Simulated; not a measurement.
# Breaking a chain at one bond: linear As chain

Runs of a linear As chain, by PBE; each point is a run of its own. Both spins are treated alike. The vertical scale is logarithmic.

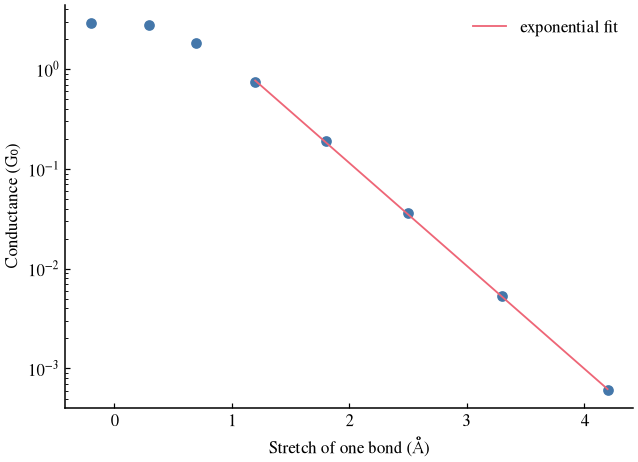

With the bond near its usual length the chain conducts 2.91 G₀; stretched by 4.2 Å it has 0.00061 G₀ left. Beyond 0.9 Å of stretch the conductance falls by a factor e for every 0.42 Å, which is a decay of β = 2.37 per Å. Single conductances are uncertain: the largest of the program's own error estimates, for steps of the potential in the leads, reaches 13 %, and others add to it.

| Stretch of one bond (Å) | Conductance (G₀) |
| --- | --- |
| −0.2 | 2.9 |
| 0.3 | 2.8 |
| 0.7 | 1.9 |
| 1.2 | 0.74 |
| 1.8 | 0.19 |
| 2.5 | 0.036 |
| 3.3 | 0.0053 |
| 4.2 | 0.00061 |

Values given without a source come from calculations.

Wall times in the study that this comes from, which may hold more runs than are used here (SCF, transmission and DOS, PBE, As, 14 atoms, k-mesh 1×1×4, cutoff 420 eV): 8 runs, 11 to 13 s each, on 4 threads of AMD EPYC 9R45 (Zen 5), shared host.
